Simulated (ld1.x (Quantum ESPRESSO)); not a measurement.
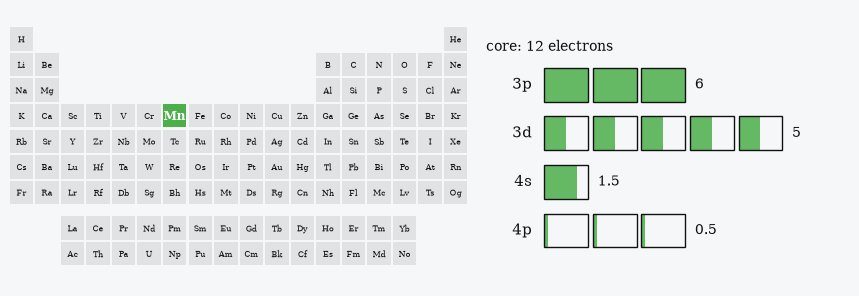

Figure 1. Left, the place of manganese in the periodic table; right, the valence shells of the reference configuration: a box for each of the 2l + 1 orbitals, shaded by the share of the shell that is filled, with the electron count at the right.

**Pseudopotential generation: Mn (part 1 of 2)**

- system: manganese (Mn, Z = 25), core [Ne] 3s2, reference valence 3p6 3d5 4s1.5 4p0.5, valence charge 13.
- method: PAW potential, revPBE, scalar-relativistic, made with ld1.x (Quantum ESPRESSO) 7.5

Log:
```
     Program LD1 v.7.5
     --------------------------- All-electron run ----------------------------

     Mn
     scalar relativistic calculation

     atomic number is 25.00
     dft =REVPBE   lsd =0 sic =0 latt =0  beta=0.20 tr2=1.0E-14
     Exchange-correlation= REVPBE
                           (   1   4   4   4   0   0   0)
     mesh =1187 r(mesh) = 100.09544 a.u. xmin = -7.00 dx = 0.01250
     1 Ry =  13.60569312 eV, c = 137.03599908

     n l     nl                  e(Ry)          e(Ha)          e(eV)
     1 0     1S 1( 2.00)      -472.6714      -236.3357     -6431.0225
     2 0     2S 1( 2.00)       -54.7473       -27.3736      -744.8743
     2 1     2P 1( 6.00)       -46.3731       -23.1866      -630.9387
     3 0     3S 1( 2.00)        -6.3787        -3.1893       -86.7863
     3 1     3P 1( 6.00)        -4.0755        -2.0377       -55.4499
     3 2     3D 1( 5.00)        -0.5540        -0.2770        -7.5376
     4 0     4S 1( 1.50)        -0.4096        -0.2048        -5.5730
     4 1     4P 1( 0.50)        -0.1274        -0.0637        -1.7334

     final scf error:  8.5E-15 reached in  31 iterations

     Etot =   -2316.728191 Ry,   -1158.364095 Ha,  -31520.692813 eV

     Ekin =    2342.304809 Ry,    1171.152404 Ha,   31868.680425 eV
     Encl =   -5528.541828 Ry,   -2764.270914 Ha,  -75219.643533 eV
     Eh   =     973.583573 Ry,     486.791787 Ha,   13246.279328 eV
     Exc  =    -104.074744 Ry,     -52.037372 Ha,   -1416.009033 eV

     normalization and overlap integrals

     s(1S/1S) =  1.000000  <r> =   0.0609  <r2> =    0.0050  r(max) =   0.0400
     s(2S/2S) =  1.000000  <r> =   0.2793  <r2> =    0.0922  r(max) =   0.2331
     s(2P/2P) =  1.000000  <r> =   0.2471  <r2> =    0.0751  r(max) =   0.1885
     s(3S/3S) =  1.000000  <r> =   0.8514  <r2> =    0.8367  r(max) =   0.7361
     s(3P/3P) =  1.000000  <r> =   0.9041  <r2> =    0.9641  r(max) =   0.7547
     s(3D/3D) =  1.000000  <r> =   1.2130  <r2> =    1.9832  r(max) =   0.7642
     s(4S/4S) =  1.000000  <r> =   3.0568  <r2> =   10.8484  r(max) =   2.5058
     s(4P/4P) =  1.000000  <r> =   4.4505  <r2> =   23.8653  r(max) =   3.3405

     ------------------------ End of All-electron run ------------------------

     --------------------- Generating PAW atomic setup --------------------

      Generating local potential from pseudized AE potential:
      Matching radius rcloc =   0.9000

      Local pseudo, rcloc= 0.910 Estimated cut-off energy=    29.67 Ry

      Computing core charge for nlcc:

       r > 0.42 : true rho core
      Core charge pseudized with two Bessel functions
      Integrated core pseudo-charge :   8.53
      Wfc-us  4S rcutus= 2.296  Estimated cut-off energy=     8.20 Ry
      Wfc-us  4S rcutus= 2.296  Estimated cut-off energy=     9.25 Ry
      Wfc-us  3P rcutus= 1.464  Estimated cut-off energy=    39.22 Ry
      Wfc-us  4P rcutus= 1.464  Estimated cut-off energy=    72.96 Ry
      Wfc-us  3D rcutus= 1.140  Estimated cut-off energy=    87.45 Ry
      Wfc-us  3D rcutus= 1.140  Estimated cut-off energy=    89.41 Ry

     Required augmentation: BG   radius:    0.850000
     Message from routine us2paw:
     WARNING: using Bloechl style augmentation functions is not a good idea, as analytical overlap are not implemented in pwscf: use BESSEL or GAUSS instead.
     Message from routine us2paw:
     WARNING: using Bloechl style augmentation functions is not a good idea, as analytical overlap are not implemented in pwscf: use BESSEL or GAUSS instead.
     Message from routine us2paw:
     WARNING: using Bloechl style augmentation functions is not a good idea, as analytical overlap are not implemented in pwscf: use BESSEL or GAUSS instead.
     Message from routine us2paw:
     WARNING: using Bloechl style augmentation functions is not a good idea, as analytical overlap are not implemented in pwscf: use BESSEL or GAUSS instead.
     Message from routine us2paw:
     WARNING: using Bloechl style augmentation functions is not a good idea, as analytical overlap are not implemented in pwscf: use BESSEL or GAUSS instead.
     Message from routine us2paw:
     WARNING: using Bloechl style augmentation functions is not a good idea, as analytical overlap are not implemented in pwscf: use BESSEL or GAUSS instead.
     Message from routine us2paw:
     WARNING: using Bloechl style augmentation functions is not a good idea, as analytical overlap are not implemented in pwscf: use BESSEL or GAUSS instead.
     Message from routine us2paw:
     WARNING: using Bloechl style augmentation functions is not a good idea, as analytical overlap are not implemented in pwscf: use BESSEL or GAUSS instead.
     Message from routine us2paw:
     WARNING: using Bloechl style augmentation functions is not a good idea, as analytical overlap are not implemented in pwscf: use BESSEL or GAUSS instead.
     Message from routine us2paw:
     WARNING: using Bloechl style augmentation functions is not a good idea, as analytical overlap are not implemented in pwscf: use BESSEL or GAUSS instead.
     Message from routine us2paw:
     WARNING: using Bloechl style augmentation functions is not a good idea, as analytical overlap are not implemented in pwscf: use BESSEL or GAUSS instead.
     Message from routine us2paw:
     WARNING: using Bloechl style augmentation functions is not a good idea, as analytical overlap are not implemented in pwscf: use BESSEL or GAUSS instead.
     Message from routine us2paw:
     WARNING: using Bloechl style augmentation functions is not a good idea, as analytical overlap are not implemented in pwscf: use BESSEL or GAUSS instead.
     Message from routine us2paw:
     WARNING: using Bloechl style augmentation functions is not a good idea, as analytical overlap are not implemented in pwscf: use BESSEL or GAUSS instead.
     Message from routine us2paw:
     WARNING: using Bloechl style augmentation functions is not a good idea, as analytical overlap are not implemented in pwscf: use BESSEL or GAUSS instead.
     Message from routine us2paw:
     WARNING: using Bloechl style augmentation functions is not a good idea, as analytical overlap are not implemented in pwscf: use BESSEL or GAUSS instead.
     Message from routine us2paw:
     WARNING: using Bloechl style augmentation functions is not a good idea, as analytical overlap are not implemented in pwscf: use BESSEL or GAUSS instead.
     Message from routine us2paw:
     WARNING: using Bloechl style augmentation functions is not a good idea, as analytical overlap are not implemented in pwscf: use BESSEL or GAUSS instead.
     Message from routine us2paw:
     WARNING: using Bloechl style augmentation functions is not a good idea, as analytical overlap are not implemented in pwscf: use BESSEL or GAUSS instead.
     Message from routine us2paw:
     WARNING: using Bloechl style augmentation functions is not a good idea, as analytical overlap are not implemented in pwscf: use BESSEL or GAUSS instead.
     Message from routine us2paw:
     WARNING: using Bloechl style augmentation functions is not a good idea, as analytical overlap are not implemented in pwscf: use BESSEL or GAUSS instead.
     Message from routine us2paw:
     WARNING: using Bloechl style augmentation functions is not a good idea, as analytical overlap are not implemented in pwscf: use BESSEL or GAUSS instead.
     Message from routine us2paw:
     WARNING: using Bloechl style augmentation functions is not a good idea, as analytical overlap are not implemented in pwscf: use BESSEL or GAUSS instead.
     Message from routine us2paw:
     WARNING: using Bloechl style augmentation functions is not a good idea, as analytical overlap are not implemented in pwscf: use BESSEL or GAUSS instead.
     Message from routine us2paw:
     WARNING: using Bloechl style augmentation functions is not a good idea, as analytical overlap are not implemented in pwscf: use BESSEL or GAUSS instead.
     Message from routine us2paw:
     WARNING: using Bloechl style augmentation functions is not a good idea, as analytical overlap are not implemented in pwscf: use BESSEL or GAUSS instead.
     Gaussians generated with zeta:    42.825476

     Estimated PAW energy = -229.243138 Ryd

     The PAW screened D coefficients
     0.72980     0.79377     0.00000     0.00000     0.00000     0.00000
     0.79377     0.86479     0.00000     0.00000     0.00000     0.00000
     0.00000     0.00000    -0.13255     0.81307     0.00000     0.00000
     0.00000     0.00000     0.81307     0.25113     0.00000     0.00000
     0.00000     0.00000     0.00000     0.00000    -1.02162    -0.67861
     0.00000     0.00000     0.00000     0.00000    -0.67861    -0.44888

     The PAW descreened D coefficients (US)
    -1.88115    -2.12581     0.00000     0.00000     0.00000     0.00000
    -2.12581    -2.38686     0.00000     0.00000     0.00000     0.00000
     0.00000     0.00000    12.47654    -1.41137     0.00000     0.00000
     0.00000     0.00000    -1.41137    -1.54305     0.00000     0.00000
     0.00000     0.00000     0.00000     0.00000     6.77308     4.77660
     0.00000     0.00000     0.00000     0.00000     4.77660     3.36683

     ------------------- End of pseudopotential generation -------------------

     --------------------------- All-electron run ----------------------------

     Mn
     scalar relativistic calculation

     atomic number is 25.00
     dft = SLA  PW   REVX PBC   lsd =0 sic =0 latt =0  beta=0.20 tr2=1.0E-14
     Exchange-correlation=  SLA  PW   REVX PBC
                           (   1   4   4   4   0   0   0)
     mesh =1187 r(mesh) = 100.09544 a.u. xmin = -7.00 dx = 0.01250
     1 Ry =  13.60569312 eV, c = 137.03599908

     n l     nl                  e(Ry)          e(Ha)          e(eV)
     1 0     1S 1( 2.00)      -472.6714      -236.3357     -6431.0225
     2 0     2S 1( 2.00)       -54.7473       -27.3736      -744.8743
     2 1     2P 1( 6.00)       -46.3731       -23.1866      -630.9387
     3 0     3S 1( 2.00)        -6.3787        -3.1893       -86.7863
     3 1     3P 1( 6.00)        -4.0755        -2.0377       -55.4499
     3 2     3D 1( 5.00)        -0.5540        -0.2770        -7.5376
     4 0     4S 1( 1.50)        -0.4096        -0.2048        -5.5730
     4 1     4P 1( 0.50)        -0.1274        -0.0637        -1.7334

     final scf error:  8.5E-15 reached in  31 iterations

     Etot =   -2316.728191 Ry,   -1158.364095 Ha,  -31520.692813 eV

     Ekin =    2342.304809 Ry,    1171.152404 Ha,   31868.680425 eV
     Encl =   -5528.541828 Ry,   -2764.270914 Ha,  -75219.643533 eV
     Eh   =     973.583573 Ry,     486.791787 Ha,   13246.279328 eV
     Exc  =    -104.074744 Ry,     -52.037372 Ha,   -1416.009033 eV

     normalization and overlap integrals

     s(1S/1S) =  1.000000  <r> =   0.0609  <r2> =    0.0050  r(max) =   0.0400
     s(2S/2S) =  1.000000  <r> =   0.2793  <r2> =    0.0922  r(max) =   0.2331
     s(2P/2P) =  1.000000  <r> =   0.2471  <r2> =    0.0751  r(max) =   0.1885
     s(3S/3S) =  1.000000  <r> =   0.8514  <r2> =    0.8367  r(max) =   0.7361
     s(3P/3P) =  1.000000  <r> =   0.9041  <r2> =    0.9641  r(max) =   0.7547
     s(3D/3D) =  1.000000  <r> =   1.2130  <r2> =    1.9832  r(max) =   0.7642
     s(4S/4S) =  1.000000  <r> =   3.0568  <r2> =   10.8484  r(max) =   2.5058
     s(4P/4P) =  1.000000  <r> =   4.4505  <r2> =   23.8653  r(max) =   3.3405

     ------------------------ End of All-electron run ------------------------

     Computing logarithmic derivative in   2.49028
     Computing logarithmic derivative in   2.49028
     Computing the partial wave expansion
     R is outside the sphere for l=    0 j= 0.00
     R is outside the sphere for l=    0 j= 0.00
     R is outside the sphere for l=    1 j= 0.00
     R is outside the sphere for l=    1 j= 0.00
     R is outside the sphere for l=    2 j= 0.00
     R is outside the sphere for l=    2 j= 0.00

     ---------------------- Testing the pseudopotential ----------------------

     Mn
     scalar relativistic calculation

     atomic number is 25.00   valence charge is 13.00
     dft = SLA  PW   REVX PBC   lsd =0 sic =0 latt =0  beta=0.20 tr2=1.0E-14
     mesh =1187 r(mesh) = 100.09544 xmin = -7.00 dx = 0.01250

     n l     nl             e AE (Ry)        e PS (Ry)    De AE-PS (Ry)
     2 1     3P   1( 6.00)       -4.07549       -4.07549        0.00000
     3 2     3D   1( 5.00)       -0.55401       -0.55401        0.00000
     1 0     4S   1( 1.50)       -0.40961       -0.40961        0.00000
     3 1     4P   1( 0.50)       -0.12740       -0.12740       -0.00000

     eps = 2.4E-15  iter =  6

     Etot =   -2316.728191 Ry,   -1158.364095 Ha,  -31520.692813 eV
     Etotps =  -229.243149 Ry,    -114.621575 Ha,   -3119.011939 eV

     Ekin =     189.574913 Ry,      94.787456 Ha,    2579.298086 eV
     Encl =    -439.270759 Ry,    -219.635379 Ha,   -5976.583142 eV
     Ehrt =     124.527445 Ry,      62.263722 Ha,    1694.282196 eV
     Ecxc =    -104.074748 Ry,     -52.037374 Ha,   -1416.009080 eV
     (Ecc =     -33.462289 Ry,     -16.731145 Ha,    -455.277638 eV)

     ---------------------- End of pseudopotential test ----------------------
```

Output of the test run (extracts):
```
     ---------------------- Testing the pseudopotential ----------------------

     Mn
     scalar relativistic calculation

     atomic number is 25.00   valence charge is 13.00
     dft =SLA  PW   REVX PBC   lsd =0 sic =0 latt =0  beta=0.20 tr2=1.0E-14
     mesh =1187 r(mesh) = 100.09544 xmin = -7.00 dx = 0.01250

     n l     nl             e AE (Ry)        e PS (Ry)    De AE-PS (Ry)
     2 1     3P   1( 6.00)       -4.07549       -4.07549        0.00000
     3 2     3D   1( 5.00)       -0.55401       -0.55401        0.00000
     1 0     4S   1( 1.50)       -0.40961       -0.40961        0.00000
     3 1     4P   1( 0.50)       -0.12740       -0.12740       -0.00000

     eps = 2.4E-15  iter =  6

     Etot =   -2316.728191 Ry,   -1158.364095 Ha,  -31520.692814 eV
     Etotps =  -229.243149 Ry,    -114.621575 Ha,   -3119.011939 eV

     Ekin =     189.574913 Ry,      94.787456 Ha,    2579.298086 eV
     Encl =    -439.270759 Ry,    -219.635379 Ha,   -5976.583142 eV
     Ehrt =     124.527445 Ry,      62.263722 Ha,    1694.282196 eV
     Ecxc =    -104.074748 Ry,     -52.037374 Ha,   -1416.009080 eV
     (Ecc =     -33.462289 Ry,     -16.731145 Ha,    -455.277638 eV)

     ---------------------- End of pseudopotential test ----------------------

     ---------------------- Testing the pseudopotential ----------------------

     Mn
     scalar relativistic calculation

     atomic number is 25.00   valence charge is 13.00
     dft =SLA  PW   REVX PBC   lsd =0 sic =0 latt =0  beta=0.20 tr2=1.0E-14
     mesh =1187 r(mesh) = 100.09544 xmin = -7.00 dx = 0.01250

     n l     nl             e AE (Ry)        e PS (Ry)    De AE-PS (Ry)
     2 1     3P   1( 6.00)       -4.01259       -4.01276        0.00016
     3 2     3D   1( 5.00)       -0.49362       -0.49352       -0.00010
     1 0     4S   1( 2.00)       -0.37116       -0.37133        0.00017
     3 1     4P   1( 0.00)       -0.09894       -0.09869       -0.00024

     eps = 8.2E-15  iter = 24

     Etot =   -2316.866777 Ry,   -1158.433388 Ha,  -31522.578370 eV
     Etotps =  -229.381873 Ry,    -114.690936 Ha,   -3120.899369 eV
     dEtot_ae =      -0.138586 Ry
     dEtot_ps =      -0.138724 Ry,   Delta E=       0.000138 Ry

     Ekin =     189.622109 Ry,      94.811055 Ha,    2579.940226 eV
     Encl =    -440.179557 Ry,    -220.089779 Ha,   -5988.947973 eV
     Ehrt =     125.299631 Ry,      62.649816 Ha,    1704.788329 eV
     Ecxc =    -104.124056 Ry,     -52.062028 Ha,   -1416.679950 eV
     (Ecc =     -33.462289 Ry,     -16.731145 Ha,    -455.277638 eV)

     ---------------------- End of pseudopotential test ----------------------

     ---------------------- Testing the pseudopotential ----------------------

     Mn
     scalar relativistic calculation

     atomic number is 25.00   valence charge is 13.00
     dft =SLA  PW   REVX PBC   lsd =0 sic =0 latt =0  beta=0.20 tr2=1.0E-14
     mesh =1187 r(mesh) = 100.09544 xmin = -7.00 dx = 0.01250

     n l     nl             e AE (Ry)        e PS (Ry)    De AE-PS (Ry)
     2 1     3P   1( 6.00)       -4.61579       -4.61554       -0.00025
     3 2     3D   1( 5.00)       -1.08951       -1.08933       -0.00019
     1 0     4S   1( 1.00)       -0.86384       -0.86377       -0.00008
     3 1     4P   1( 0.00)       -0.52258       -0.52264        0.00006

     eps = 3.6E-15  iter = 16

     Etot =   -2316.254543 Ry,   -1158.127271 Ha,  -31514.248505 eV
     Etotps =  -228.769440 Ry,    -114.384720 Ha,   -3112.566793 eV
     dEtot_ae =       0.473648 Ry
     dEtot_ps =       0.473709 Ry,   Delta E=      -0.000062 Ry

     Ekin =     189.162597 Ry,      94.581298 Ha,    2573.688245 eV
     Encl =    -432.008635 Ry,    -216.004318 Ha,   -5877.776914 eV
     Ehrt =     117.855267 Ry,      58.927633 Ha,    1603.502592 eV
     Ecxc =    -103.778668 Ry,     -51.889334 Ha,   -1411.980716 eV
     (Ecc =     -33.462289 Ry,     -16.731145 Ha,    -455.277638 eV)

     ---------------------- End of pseudopotential test ----------------------

     ---------------------- Testing the pseudopotential ----------------------

     Mn
     scalar relativistic calculation

     atomic number is 25.00   valence charge is 13.00
     dft =SLA  PW   REVX PBC   lsd =0 sic =0 latt =0  beta=0.20 tr2=1.0E-14
     mesh =1187 r(mesh) = 100.09544 xmin = -7.00 dx = 0.01250

     n l     nl             e AE (Ry)        e PS (Ry)    De AE-PS (Ry)
     2 1     3P   1( 6.00)       -5.31949       -5.31750       -0.00200
     3 2     3D   1( 5.00)       -1.77900       -1.77773       -0.00127
     1 0     4S   1( 0.00)       -1.41881       -1.41662       -0.00219
     3 1     4P   1( 0.00)       -1.01848       -1.01896        0.00048

     eps = 6.2E-15  iter = 15

     Etot =   -2315.119615 Ry,   -1157.559808 Ha,  -31498.807029 eV
     Etotps =  -227.635198 Ry,    -113.817599 Ha,   -3097.134642 eV
     dEtot_ae =       1.608576 Ry
     dEtot_ps =       1.607952 Ry,   Delta E=       0.000624 Ry

     Ekin =     188.296581 Ry,      94.148290 Ha,    2561.905492 eV
     Encl =    -422.332619 Ry,    -211.166310 Ha,   -5746.128011 eV
     Ehrt =     109.824848 Ry,      54.912424 Ha,    1494.243174 eV
     Ecxc =    -103.424007 Ry,     -51.712003 Ha,   -1407.155296 eV
     (Ecc =     -33.462289 Ry,     -16.731145 Ha,    -455.277638 eV)

     ---------------------- End of pseudopotential test ----------------------

     ---------------------- Testing the pseudopotential ----------------------

     Mn
     scalar relativistic calculation

     atomic number is 25.00   valence charge is 13.00
     dft =SLA  PW   REVX PBC   lsd =0 sic =0 latt =0  beta=0.20 tr2=1.0E-14
     mesh =1187 r(mesh) = 100.09544 xmin = -7.00 dx = 0.01250

     n l     nl             e AE (Ry)        e PS (Ry)    De AE-PS (Ry)
     2 1     3P   1( 6.00)       -8.13081       -8.14263        0.01182  !
     3 2     3D   1( 3.00)       -4.45676       -4.46641        0.00964  !
     1 0     4S   1( 0.00)       -3.10396       -3.09760       -0.00635  !
     3 1     4P   1( 0.00)       -2.53482       -2.54275        0.00792  !

     eps = 6.1E-15  iter = 18

     Etot =   -2309.013244 Ry,   -1154.506622 Ha,  -31415.725613 eV
     Etotps =  -221.522753 Ry,    -110.761376 Ha,   -3013.970597 eV
     dEtot_ae =       7.714947 Ry
     dEtot_ps =       7.720396 Ry,   Delta E=      -0.005449 Ry

     Ekin =     182.901939 Ry,      91.450970 Ha,    2488.507660 eV
     Encl =    -385.097917 Ry,    -192.548958 Ha,   -5239.524075 eV
     Ehrt =      81.584625 Ry,      40.792312 Ha,    1110.015366 eV
     Ecxc =    -100.911401 Ry,     -50.455700 Ha,   -1372.969548 eV
     (Ecc =     -33.462289 Ry,     -16.731145 Ha,    -455.277638 eV)

     ---------------------- End of pseudopotential test ----------------------
```

(Continued in part 2.) Outcome of the run: generated, but the overlap operator is not positive, so unusable.

Run time: the run behind this took 2.8 s of wall time on one thread (processor not recorded).
